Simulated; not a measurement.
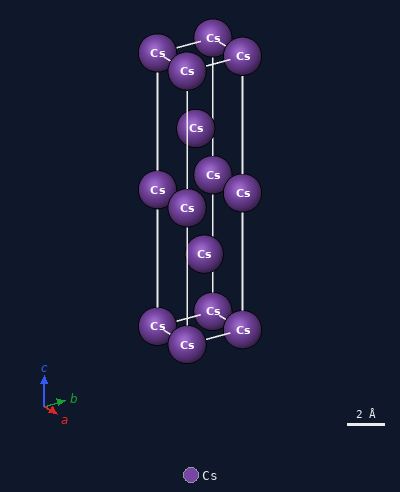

Figure 1. The structure as given in the input (spheres-only view of the cell of the calculation, seen slightly off an axis).

Cs: single-point calculation

- system: Cs (P6₃/mmc, 4 atoms in the cell)
- method: DFT, PBE, plane waves, PAW

The run did not end well.

## Input
```yaml
crystal:
  lattice:
    - [4.7572499362, 0.0, 0.0]
    - [-2.3786249681, 4.1198992969, 0.0]
    - [0.0, 0.0, 15.4610622925]
  atoms:
    - { symbol: Cs, position: [0.0, 0.0, 0.0] }
    - { symbol: Cs, position: [0.0, 0.0, 0.5] }
    - { symbol: Cs, position: [0.3333333333, 0.6666666667, 0.25] }
    - { symbol: Cs, position: [0.6666666667, 0.3333333333, 0.75] }
kpoints:
  mp_grid: { grid: [7, 7, 2] }
scf:
  occupations: { method: fermi_dirac, width: 0.05 }
  lower_state_search: full
  mixing: { algorithm: anderson, beta: 0.7, ndim: 2 }
hamiltonian:
  xc: pbe
  pseudopotentials: { kind: paw }
output:
  forces: true
  stress: true
  eigenvalues: true
  populations: true
  write_density: true
  write_potential: true
  elf: true
  volumetric_format: npy
accuracy: high
```

Run on 1 thread of Arm Neoverse V1, 24 GiB of memory available, shared host.

Launched with:
```bash
dft run input.yaml --threads 1 --pin off --max-ram 3072MiB --backend cpu --events-out ev --progress --plain --runs-dir out
```

## Log
```
the run goes by scf.lower_state_search full: where its kind and settings allow, a search for a lower-energy state can add stability tests and further SCF calculations, which can take many times as long as the SCF (see the manual's entry of the key); standard usually adds fewer, off none
Engine: dft, aarch64-unknown-linux-gnu
Pseudopotentials: kind: paw
Pseudopotential: Cs, paw, valence charge 9, recommended cutoff 420 eV (normal), Cs.paw
Functional definition: PBE
  parameter kappa = 0.804
  parameter beta = 0.06672455060314922
  exchange = pbe_x(kappa = kappa, mu = beta*pi^2/3)
  correlation = pbe_c(beta = beta)
Crystal: 4 atoms, lattice volume = 303.027 Å³
Basis set: ecut = 420 eV, 5865 PW (Γ), exchange–correlation on 72×72×240 points (8 copies of the dense FFT grid, shifted against one another)
Bands: 22, of which v1, the nominal top of the filled ones, is band 18 counted from 1 (17 counted from 0)
Symmetry: 24 space group operations
Space group: P63/mmc (ITA 194), of the structure as read, at distance tolerance 6.7e-5 Å
k-points: 16 of 98
Non-local potential: Cs, projectors of the file, l = 0: 3, l = 1: 2, l = 2: 2, l = 3: 2
PAW form: soft (Blöchl's): semilocal exchange-correlation on the pseudo side does not see the compensation charge
PAW one-centre angular grid: Cs, 194 points (default); XC on 64 Gauss nodes
Initial density: superposition of atomic densities (neutral atoms: chi_scale 0, normalization atom), corrected by the library's trained network
Initial wavefunctions: pseudopotential atomic-orbital guess
Functional: x = pbe(κ = 0.804, μ = 0.2195149727645171), c = pbe(β = 0.06672455060314922)
SCF iter   1: F=—  HF=-22682.445354 eV  |F-HF|=—  |Δ(HF+E_count)|=         —  Δρ=8.60e-4  dr2=2.68e-3  ethr=1.77e-3  ⟨swp⟩=7.3  Hψ=1796  notcnv=0
preconditioner: auto → Kerker (q_TF=auto, 1.913 Å⁻¹)  [metal: Δε(μ)=0.052 eV  Ē_g=9.790 eV  σ=0.050 eV  W_gap=0.26  n_scr=38 (ndim 2)  ℏωp=11.3 eV  f_vac=0.000  D(μ)=5.12/eV (n_scr^D=38)]
SCF iter   2: F=—  HF=-22682.444439 eV  |F-HF|=—  |Δ(HF+E_count)|=   9.15e-4  Δρ=3.33e-4  dr2=4.88e-4  ethr=7.44e-6  ⟨swp⟩=2.4  Hψ=790  notcnv=0  κ⁻¹=1.0e0(r=1)
SCF iter   3: F=—  HF=-22682.444507 eV  |F-HF|=—  |Δ(HF+E_count)|=   6.76e-5  Δρ=8.41e-5  dr2=7.30e-5  ethr=1.36e-6  ⟨swp⟩=2.8  Hψ=660  notcnv=0  κ⁻¹=1.0e0(r=1)
SCF iter   4: F=—  HF=-22682.444531 eV  |F-HF|=—  |Δ(HF+E_count)|=   2.42e-5  Δρ=4.63e-5  dr2=2.60e-5  ethr=2.03e-7  ⟨swp⟩=1.5  Hψ=365  notcnv=0  κ⁻¹=1.0e0(r=1)
SCF iter   5: F=—  HF=-22682.444534 eV  |F-HF|=—  |Δ(HF+E_count)|=   2.37e-6  Δρ=2.24e-5  dr2=2.65e-6  ethr=7.23e-8  ⟨swp⟩=2.0  Hψ=426  notcnv=0  κ⁻¹=1.0e0(r=1)
SCF iter   6: F=—  HF=-22682.444534 eV  |F-HF|=—  |Δ(HF+E_count)|=   1.40e-7  Δρ=1.14e-5  dr2=5.14e-7  ethr=7.37e-9  ⟨swp⟩=2.6  Hψ=645  notcnv=0  κ⁻¹=1.0e0(r=1)
SCF iter   7: F=—  HF=-22682.444534 eV  |F-HF|=—  |Δ(HF+E_count)|=   3.20e-7  Δρ=5.04e-6  dr2=1.58e-7  ethr=2.78e-10  ⟨swp⟩=12.8  Hψ=2757  notcnv=0  κ⁻¹=1.0e0(r=1)
iter 8 met the thresholds in force, and the SCF goes on for the forces or the stress (scf.convergence.dr2_threshold)
SCF iter   8: F=-22682.444534 eV  HF=-22682.444534 eV  |F-HF|=9.31e-10  |Δ(HF+E_count)|=   9.09e-8  Δρ=2.62e-6  dr2=7.77e-8  ethr=2.78e-10  ⟨swp⟩=8.4  Hψ=2223  notcnv=0  κ⁻¹=1.0e0(r=1)
SCF iter   9: F=—  HF=-22682.444534 eV  |F-HF|=—  |Δ(HF+E_count)|=   2.11e-8  Δρ=1.19e-6  dr2=3.08e-8  ethr=2.16e-10  ⟨swp⟩=2.0  Hψ=424  notcnv=0  κ⁻¹=1.0e0(r=1)
SCF iter  10: F=—  HF=-22682.444534 eV  |F-HF|=—  |Δ(HF+E_count)|=   2.46e-9  Δρ=7.60e-7  dr2=9.92e-9  ethr=8.56e-11  ⟨swp⟩=1.7  Hψ=381  notcnv=0  κ⁻¹=1.0e0(r=1)
SCF iter  11: F=—  HF=-22682.444534 eV  |F-HF|=—  |Δ(HF+E_count)|=  8.88e-10  Δρ=5.46e-7  dr2=2.70e-9  ethr=2.75e-11  ⟨swp⟩=1.8  Hψ=378  notcnv=0  κ⁻¹=1.0e0(r=1)
SCF iter  12: F=—  HF=-22682.444534 eV  |F-HF|=—  |Δ(HF+E_count)|=  3.82e-10  Δρ=3.60e-7  dr2=1.03e-9  ethr=7.51e-12  ⟨swp⟩=1.8  Hψ=390  notcnv=0  κ⁻¹=1.0e0(r=1)
SCF iter  13: F=—  HF=-22682.444534 eV  |F-HF|=—  |Δ(HF+E_count)|=  2.40e-10  Δρ=2.16e-7  dr2=4.83e-10  ethr=2.87e-12  ⟨swp⟩=1.8  Hψ=380  notcnv=0  κ⁻¹=1.0e0(r=1)
SCF iter  14: F=—  HF=-22682.444534 eV  |F-HF|=—  |Δ(HF+E_count)|=  9.09e-11  Δρ=1.14e-7  dr2=2.27e-10  ethr=1.34e-12  ⟨swp⟩=1.7  Hψ=424  notcnv=0  κ⁻¹=1.0e0(r=1)
SCF iter  15: F=—  HF=-22682.444534 eV  |F-HF|=—  |Δ(HF+E_count)|=  2.18e-11  Δρ=5.21e-8  dr2=8.65e-11  ethr=1.00e-12  ⟨swp⟩=1.0  Hψ=352  notcnv=0  κ⁻¹=1.0e0(r=1)
SCF iter  16: F=-22682.444534 eV  HF=-22682.444534 eV  |F-HF|=2.18e-11  |Δ(HF+E_count)|=  1.46e-11  Δρ=3.62e-8  dr2=2.53e-11  ethr=1.00e-12  ⟨swp⟩=6.1  Hψ=1494  notcnv=0
SCF 1 converged in 16 iterations: F = -22682.444534 eV  dr2 = 2.53e-11
  greatest PAW one-centre occupation: 0.932 electrons in one spin orbital (limit 2), on the Cs atom at site 1 (counted from 0), in its partial waves of l = 0
Symmetry: 1 space group operations
k-points: 50 of 98 (time reversal used)
Initial density: read from a saved state, or passed on in memory by an earlier SCF of this step, an earlier step, the calling program or the single point that the run made first
iter 1 solved again at ethr=5.96e-8 eV; its pass at ethr=3.10e-3 eV (dr2=2.15e-5 eV) is discarded
SCF iter   1: F=—  HF=-22682.444534 eV  |F-HF|=—  |Δ(HF+E_count)|=         —  Δρ=4.24e-7  dr2=8.01e-10  ethr=5.96e-8  ⟨swp⟩=4.5  Hψ=9435  notcnv=0
eigensolver tolerance schedule: the retry pair's looser diagonalisation over-reported the residual by 26820.92 of it (diagonalisation noise at 1.07 of the residual, at the tolerance the schedule requests for it); recorded, not acted on — ethr = c·dr2/N_el stays at c = 1.0e-1
preconditioner: auto → Kerker (q_TF=auto, 1.913 Å⁻¹)  [metal: Δε(μ)=0.052 eV  Ē_g=9.773 eV  σ=0.050 eV  W_gap=0.25  n_scr=38 (ndim 2)  ℏωp=11.3 eV  f_vac=0.000  D(μ)=5.11/eV (n_scr^D=38)]
SCF iter   2: F=-22682.444534 eV  HF=-22682.444534 eV  |F-HF|=2.91e-11  |Δ(HF+E_count)|=   1.27e-7  Δρ=2.38e-7  dr2=1.64e-10  ethr=2.22e-12  ⟨swp⟩=4.6  Hψ=3839  notcnv=0
SCF 2 converged in 2 iterations: F = -22682.444534 eV  dr2 = 1.64e-10
Step cancelled. What follows is not a result of the run: it is the report of the last solve that finished, which converged after 2 SCF iterations.
Free energy (F): -22682.444534 eV
Harris-Foulkes:  -22682.444534 eV  (|F-HF|=2.91e-11)
Internal energy: -22682.402956 eV  (E = F + TS)
E sigma→0 (E₀):  -22682.423745 eV
Entropy (-TS):   -0.041578 eV (-10.395 meV/atom)
Fermi energy:    4.435750 eV
--- Per-component energies (eV) ---
  E_band       = -285.026677
  E_kinetic    = 567.632746
  E_local      = -1246.906075  (includes V_loc(G=0)·N_el)
  E_nonlocal   = 121.840955
  E_hartree    = 429.069455
  E_xc         = -694.340528
  E_vxc        = -502.067296  (∫ρ·V_xc dr)
  E_paw        = -20267.410311  (= ΣΔE_a)
  E_vpaw       = -83.666273  (= ΣTr[D̂ρ^β])
  E_aug_tail   = -0.000005  (compensation charges beyond the density's cutoff)
  E_ewald      = -1592.289191
  E_smearing   = -0.041578  (= −TS)
  E_closure    = -0.000000  (closes the sum)
  Σ components = -22682.444534   (vs F -22682.444534, Δ=0.00e0)
End of that report.
Error: SIGTERM received: cancelled by the caller after 13 completed passes of a stability check
```

## Outcome

```csv
quantity,value
outcome,stopped at the time limit
space group (tolerance 0.01 Å),P6₃/mmc (194)
wall time,2.1 min
peak memory,0.69 GiB
```

## What went wrong

Settings chosen away from the usual ones: accuracy = "high", scf.lower_state_search = "full", scf.mixing.algorithm = "anderson", scf.mixing.beta = 0.7, scf.mixing.ndim = 2. The run was cut off by its time limit, so the output is incomplete. The program warns: cancelled by the caller after 13 completed passes of a stability check.
